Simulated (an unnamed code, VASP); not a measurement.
# Cross-check of Co between VASP and the unnamed code

Aim: how closely do two programs agree when they are given the same cell, functional and k mesh? The structure shown is the end of the VASP relaxation below.

Method: plane waves, with VASP 6.6.1 beside it; single point at PBEsol, in the unnamed code.

**1. Set-up**

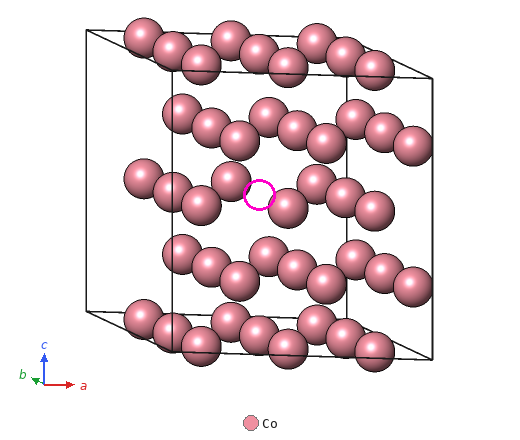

Start, viewed slightly off an axis; cobalt pink. A ring marks the centre wherever it is empty. Some periodic images of atoms are drawn too.

The cell holds 35 atoms: 35 Co. Cell: a = 7.359 Å, b = 7.359 Å, c = 7.912 Å, α = 90.0°, β = 90.0°, γ = 120.0°. It derives from Co. Nearest the centre at fractional (0.000, 0.000, 0.000): Co19 at 2.40 Å, Co18 at 2.40 Å, Co22 at 2.40 Å, Co23 at 2.40 Å, Co35 at 2.40 Å, Co34 at 2.40 Å, Co2 at 2.44 Å, Co4 at 2.44 Å.

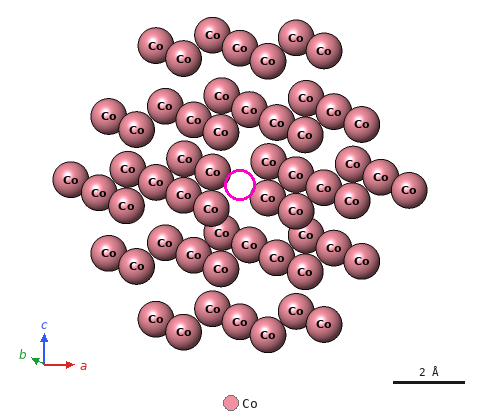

The atoms within 5 Å of the centre. A ring marks the centre wherever it is empty.

**2. VASP: relaxation, PBEsol**

This run makes the geometry at which the two programs are then compared.

Lines of VASP's logs that name or quote its potential files are left out.

INCAR reads:

```
SYSTEM = Co
PREC = Normal
ENCUT = 300
EDIFF = 1E-05
NELM = 120
ISMEAR = 1
SIGMA = 0.2
LREAL = Auto
ALGO = Fast
GGA = PS
NBANDS = 225
ISPIN = 2
MAGMOM = 2 2 2 2 2 2 2 2 2 2 2 2 2 2 2 2 2 2 2 2 2 2 2 2 2 2 2 2 2 2 2 2 2 2 2
LASPH = .TRUE.
LMAXMIX = 4
LORBIT = 11
LWAVE = .FALSE.
LCHARG = .TRUE.
KPAR = 4
NCORE = 2
IBRION = 2
NSW = 50
ISIF = 2
EDIFFG = -0.03
POTIM = 0.4
MAXMIX = 40
ISYM = 2
```

POSCAR reads:

```
Co
1.0
    7.3594550292      0.0000000000      0.0000000000
   -3.6797275146      6.3734750133      0.0000000000
    0.0000000000      0.0000000000      7.9121717626
Co
35
Direct
    0.0000000000      0.0000000000      0.5000000000
    0.0000000000      0.3333333300      0.0000000000
    0.0000000000      0.3333333300      0.5000000000
    0.0000000000      0.6666666700      0.0000000000
    0.0000000000      0.6666666700      0.5000000000
    0.3333333300      0.0000000000      0.0000000000
    0.3333333300      0.0000000000      0.5000000000
    0.3333333300      0.3333333300      0.0000000000
    0.3333333300      0.3333333300      0.5000000000
    0.3333333300      0.6666666700      0.0000000000
    0.3333333300      0.6666666700      0.5000000000
    0.6666666700      0.0000000000      0.0000000000
    0.6666666700      0.0000000000      0.5000000000
    0.6666666700      0.3333333300      0.0000000000
    0.6666666700      0.3333333300      0.5000000000
    0.6666666700      0.6666666700      0.0000000000
    0.6666666700      0.6666666700      0.5000000000
    0.1111111100      0.2222222200      0.2500000000
    0.1111111100      0.2222222200      0.7500000000
    0.1111111100      0.5555555600      0.2500000000
    0.1111111100      0.5555555600      0.7500000000
    0.1111111100      0.8888888900      0.2500000000
    0.1111111100      0.8888888900      0.7500000000
    0.4444444400      0.2222222200      0.2500000000
    0.4444444400      0.2222222200      0.7500000000
    0.4444444400      0.5555555600      0.2500000000
    0.4444444400      0.5555555600      0.7500000000
    0.4444444400      0.8888888900      0.2500000000
    0.4444444400      0.8888888900      0.7500000000
    0.7777777800      0.2222222200      0.2500000000
    0.7777777800      0.2222222200      0.7500000000
    0.7777777800      0.5555555600      0.2500000000
    0.7777777800      0.5555555600      0.7500000000
    0.7777777800      0.8888888900      0.2500000000
    0.7777777800      0.8888888900      0.7500000000
```

KPOINTS reads:

```
Automatic mesh
0
Gamma
5 5 4
0 0 0
```

PAW data sets: Co (PBE family, release 64).

Command:

```bash
$ mpirun -np 8 vasp_std
```

Numbers of over 12 decimals in the logs are rounded to 6 here.

Output:

```text
[banner, memory and clock lines left out]
running    8 mpi-ranks, on    1 nodes
[...]
|                                                                             |
|               ----> ADVICE to this user running VASP <----                  |
|                                                                             |
|     You enforced a specific xc type in the INCAR file but a different       |
|     [... a line on the potential file left out ...]
|     I HOPE YOU KNOW WHAT YOU ARE DOING!                                     |
|                                                                             |

 LDA part: xc-table for (Slater+PW92), standard interpolation
 POSCAR, INCAR and KPOINTS ok, starting setup
[...]
entering main loop
       N       E                     dE             d eps       ncg     rms          rms(c)
DAV:   1     0.205933110407E+04    0.20593E+04   -0.87007E+04 13516   0.126E+03
DAV:   2    -0.738914174535E+02   -0.21332E+04   -0.19820E+04 13500   0.317E+02
DAV:   3    -0.302292538288E+03   -0.22840E+03   -0.18350E+03 13533   0.131E+02
DAV:   4    -0.310735440874E+03   -0.84429E+01   -0.83196E+01 14270   0.307E+01
[...]
RMM:  24    -0.268987466835E+03   -0.48797E-04   -0.11535E-04 13896   0.301E-02    0.987E-02
RMM:  25    -0.268987432465E+03    0.34370E-04   -0.60805E-05 12573   0.258E-02    0.385E-02
RMM:  26    -0.268987432347E+03    0.11782E-06   -0.24764E-05  8508   0.127E-02
   1 F= -.26898743E+03 E0= -.26899139E+03  d E =-.268987E+03  mag=    55.7369
[... from here on, the cycles between the ionic steps are left out ...]
   2 F= -.26901217E+03 E0= -.26901588E+03  d E =-.247356E-01  mag=    55.7582
   3 F= -.26902541E+03 E0= -.26902877E+03  d E =-.379807E-01  mag=    55.7921
   4 F= -.26902584E+03 E0= -.26902910E+03  d E =-.384116E-01  mag=    55.8049
   5 F= -.26902585E+03 E0= -.26902912E+03  d E =-.384166E-01  mag=    55.8042
   6 F= -.26902691E+03 E0= -.26903008E+03  d E =-.106330E-02  mag=    55.8090
 trial-energy change:   -0.001063  1 .order   -0.001021   -0.001385   -0.000656
 step:   2.0338(harm=  2.4471)  dis= 0.00336  next Energy=  -269.027110 (dE=-0.126E-02)
 reached required accuracy - stopping structural energy minimisation
```

OUTCAR, selected parts (step 2):

```text
  Total       -3.9489451     -3.9489451     -4.0794956      0.0000000     -0.0000000      0.0000000
  in kB      -17.0480233    -17.0480233    -17.6116238      0.0000000     -0.0000000      0.0000000
  external PRESSURE =     -17.2358901 kB  Pullay stress =       0.0000000 kB

 POSITION                                       TOTAL-FORCE (eV/Angst)
 -----------------------------------------------------------------------------------
     -3.67973      6.37348      3.95609        -0.000000     -0.000000     -0.000000
     -1.21203      2.11596      0.00000        -0.018643      0.006396     -0.000000
     -1.21676      2.12050      3.95609         0.005861     -0.006079     -0.000000
     -2.45327      4.26584      0.00000        -0.003782     -0.019343     -0.000000
     -2.45170      4.25948      3.95609        -0.002334      0.008115     -0.000000
     -1.24124      6.36515      0.00000         0.014860      0.012947     -0.000000
     -1.23494      6.36697      3.95609        -0.008195     -0.002036     -0.000000
      1.21203      2.11596      0.00000         0.018643      0.006396     -0.000000
      1.21676      2.12050      3.95609        -0.005861     -0.006079     -0.000000
     -0.00000      4.24898      0.00000        -0.000000     -0.000000     -0.000000
     -0.00000      4.24898      3.95609        -0.000000     -0.000000     -0.000000
      1.24124      6.36515      0.00000        -0.014860      0.012947     -0.000000
      1.23494      6.36697      3.95609         0.008195     -0.002036     -0.000000
      3.67973      2.12449      0.00000        -0.000000     -0.000000     -0.000000
[...]
-----------------------------------------------------------------------------------
    total drift:                                0.000084     -0.000048      0.000000

  FREE ENERGIE OF THE ION-ELECTRON SYSTEM (eV)
  ---------------------------------------------------
  free  energy   TOTEN  =      -269.0269122662 eV

  energy  without entropy=     -269.0364216567  energy(sigma->0) =     -269.03008206

 reached required accuracy - stopping structural energy minimisation

 magnetization (x)
# of ion       s       p       d       tot
------------------------------------------
    1       -0.014  -0.049   1.582   1.519
    2       -0.014  -0.045   1.694   1.635
    3       -0.015  -0.048   1.662   1.599
    4       -0.014  -0.045   1.694   1.635
    5       -0.015  -0.048   1.662   1.599
    6       -0.014  -0.045   1.694   1.635
    7       -0.015  -0.048   1.662   1.599
    8       -0.014  -0.045   1.694   1.635
    9       -0.015  -0.048   1.662   1.599
   10       -0.012  -0.046   1.656   1.597
   11       -0.012  -0.050   1.650   1.588
   12       -0.014  -0.045   1.694   1.635
   13       -0.015  -0.048   1.662   1.599
[...]
--------------------------------------------------
tot         -0.498  -1.660  58.198  56.041

[... 1 further part left out ...]
```

(Part 1 of 2 ends here.)

[Lines on the potential files, build, host, timing and source positions are cut from VASP's logs without a mark.]

[Logs are printed without paths, hosts, clocks, repeated set-up lines and the standing remarks that a program may print on its own settings, such as how far it seeks lower states.]

[Hosts, paths, dates, database ids (printed as entryN), source tags and the programs' standing remarks are cut or masked in the printed files.]
